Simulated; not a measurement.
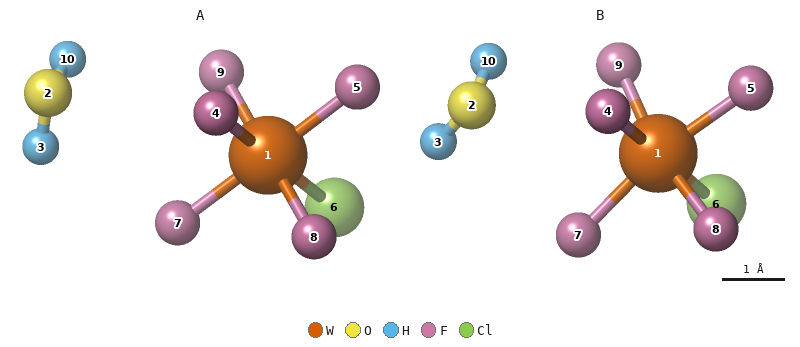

Two geometries of WH$_{2}$OClF$_{5}$, drawn at one scale. One is the start of a relaxation, the other its converged end. Style: ball-and-stick. Shown from a free direction.

Method: RKS PBE/def2-SVP. Set-up: no spin polarisation; force threshold 0.03 eV/Å; at most 50 steps.

### Which of the two is the end point?

Structure A is the relaxed one. The run was meant to prepare an end point of a later path (reaction) calculation, from a guessed geometry; whether the relaxed structure still is that end point isn't judged here. The largest move after the best rigid fit is that of O2, 0.44 Å. By element the largest moves are O 0.44 Å, H 0.35 Å, Cl 0.31 Å, F 0.26 Å, W 0.16 Å. Near-neighbour distances that change, for instance: W1–O2 3.144 → 3.726 Å, O2–H10 0.991 → 0.975 Å, W1–Cl6 2.310 → 2.300 Å. Bond angles that change, for instance: F7–W1–F9 105.1° → 90.5°, F5–W1–F7 168.8° → 178.8°, F5–W1–F8 82.8° → 89.8°. After 8 accepted moves (9 points after the start) the energy has fallen by 10.7 kJ/mol. Largest force component: 0.61 eV/Å at the start, 0.014 eV/Å at the end. The line search rejected the trial step at point 6 of the run, counted from 0.

Cost: the PBE/def2-SVP relaxation behind this (10 atoms in its input) took 32 s (wall time) on 4 threads of Arm Neoverse V1, with a peak memory of 0.22 GiB. The command was `dft run input.yaml --threads 4 --pin off --max-ram 5120MiB --backend cpu --events-out ev --progress --plain --runs-dir out`. The host was shared, and the program was a development build.
